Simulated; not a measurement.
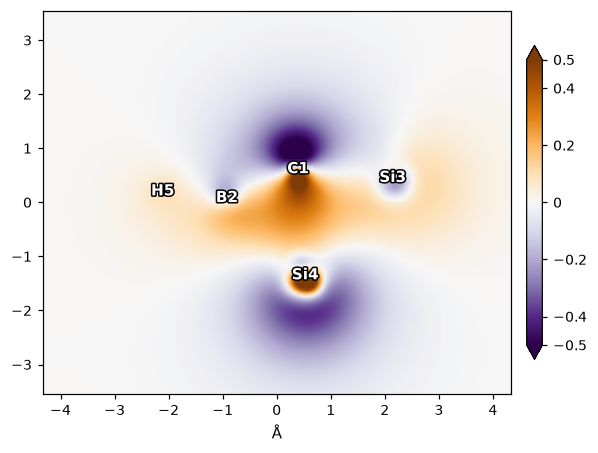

Figure. CHBSi2 (SMILES B1C2=[Si]=[Si]12). The HOMO−1 on the molecular plane (values in Å⁻³ᐟ²; the overall sign is arbitrary).

Geometry: PBE0-D3(BJ)/pcseg-1.

The calculation used isolated molecule in a Gaussian basis; Kohn-Sham density functional theory, functional PBE0.

Input

```
crystal:
  periodic: [false, false, false]
  atoms:
    - symbol: C
      position_ang: [0.948440, 0.795485, 2.159688]
    - symbol: B
      position_ang: [0.988714, -0.119947, 1.070433]
    - symbol: Si
      position_ang: [0.356313, 1.336718, 3.723477]
    - symbol: Si
      position_ang: [-0.303820, -0.672581, 2.544010]
    - symbol: H
      position_ang: [1.397235, -0.473947, 0.013287]
basis:
  gaussian:
    orbitals: def2-TZVPD
hamiltonian:
  xc: {name: PBE0}
output:
  forces: true
  orbitals: {seedname: orbitals}
```

Run with:

```sh
dft run input.yaml --threads 1 --pin off --max-ram 2610MiB --events-out events.jsonl --progress --plain --runs-dir runs
```

What is the character of this orbital?

Answer. Its weight (Hirshfeld) is mainly on Si4 (about 55 %), C1 (about 30 %), Si3 (about 10 %) and B2 (about 10 %); it is symmetric in the molecular plane (an in-plane orbital: σ, lone-pair or in-plane π type). Its energy is −7.30 eV.

Run time: the run behind this (5 atoms in its input) took 13 s of wall time on one thread of Intel Xeon at 2.5 GHz (Skylake/Cascade Lake). The host was shared, and the program was a development build.
